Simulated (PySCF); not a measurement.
**C$_{4}$H$_{15}$InO$_{2}$ (SMILES [H][In]([H])([H])(<-[O](C)C)<-[O](C)C): density, localisation and related maps**

```xyz
22

In    0.2056   -0.0219    0.0074
O     0.1709    0.1085    2.5104
C    -1.0904   -0.0449    3.1053
C     0.9586    1.1110    3.0961
H    -1.6131   -0.8474    2.5682
H    -1.6859    0.8840    3.0338
H    -0.9920   -0.3253    4.1697
H     0.4679    2.0998    3.0309
H     1.1608    0.8822    4.1582
H     1.9089    1.1469    2.5482
O     0.1996   -0.1167   -2.4897
C    -1.0486    0.0306   -3.1132
C     1.0208   -1.0864   -3.0847
H    -1.6017    0.8047   -2.5652
H    -1.6262   -0.9120   -3.0876
H    -0.9275    0.3466   -4.1652
H     0.5516   -2.0870   -3.0541
H     1.2388   -0.8258   -4.1362
H     1.9615   -1.1155   -2.5193
H     1.9466    0.0588    0.0183
H    -0.7617    1.4337   -0.0594
H    -0.6083   -1.5688    0.0712
```

Geometry: PBE0-D3(BJ)/def2-SVP; core potentials replace the inner electrons of In.

Method: CAM-B3LYP/def2-SVPD, SCF density, gas phase, scalar-relativistic core potentials on the heavy atoms (PySCF 2.14.0).

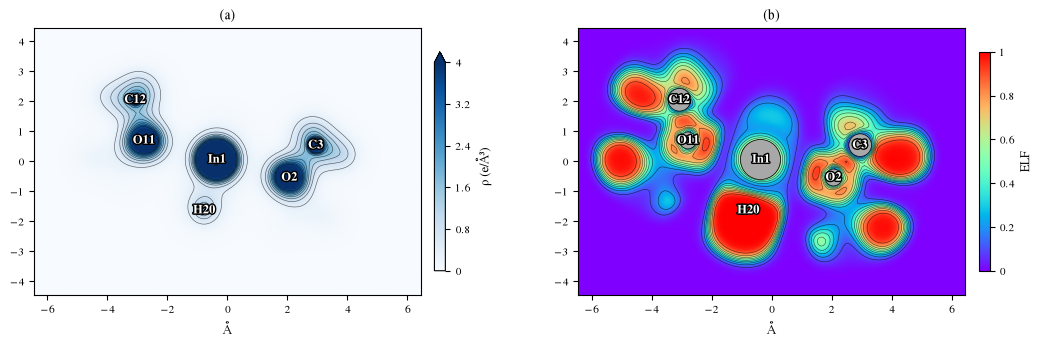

Figure 1. (a) electron density; (b) electron localisation function on the plane of atoms O11, In1 and H20. Grey discs cover the atomic cores in the ELF map.

> Interpret the plot.

The plane passes through In, O, C and H nuclei.
C–O (1.40 Å): ρ is about 2.1 e/Å³ halfway, with its minimum of 1.7 e/Å³ about 0.5 Å from C; the ELF peaks at about 0.90 between the atoms; a polar covalent bond.
In–O (2.50 Å): ρ at the midpoint is about 0.22 e/Å³; the ELF is about 0.10 at the midpoint.
In–H (1.74 Å): ρ is about 1.1 e/Å³ halfway; the ELF climbs to about 1 towards the hydrogen.

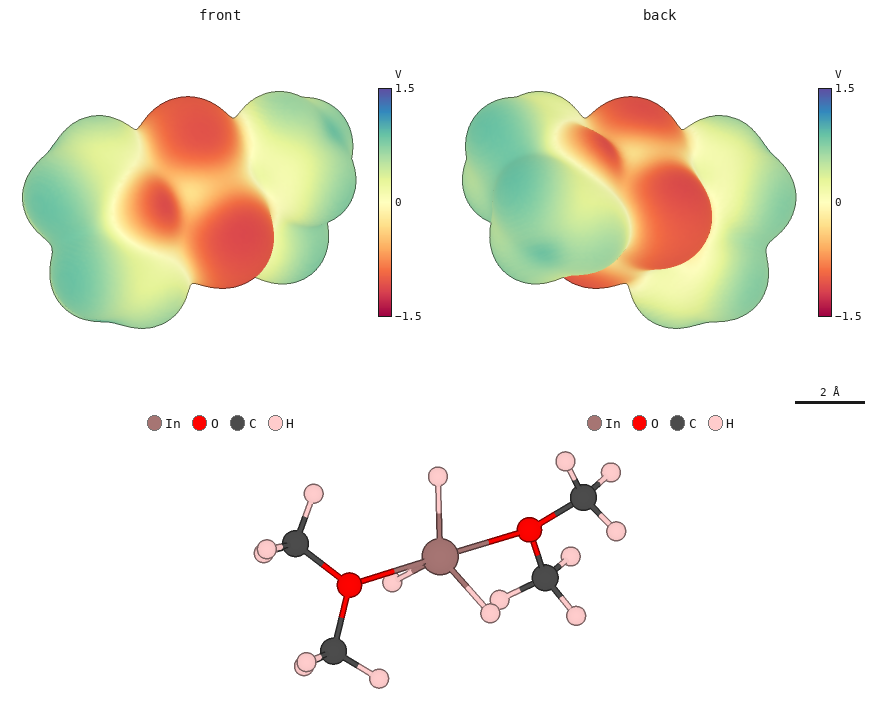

Figure 2. The molecular electrostatic potential painted on the density surface at 0.002 e/bohr³, seen from the front and from behind; red is negative and blue positive. The bare structure is drawn below in the same view.

> Where is the surface potential most negative and most positive?

The most negative region (about −1.1 V, or −25 kcal/mol for a unit charge) lies over the H and O atoms, the most positive (about +0.9 V, or +21 kcal/mol for a unit charge) over the C and H atoms.

> How polar is the molecule by this calculation?

Its dipole moment is 0.75 D.

Run time: the TDDFT CAM-B3LYP/def2-SVPD run behind this (22 atoms in its input) needed 4.3 min (wall time) on one thread of AMD EPYC, with a peak memory of 1.7 GiB. The host was shared with other jobs, which can slow a run.
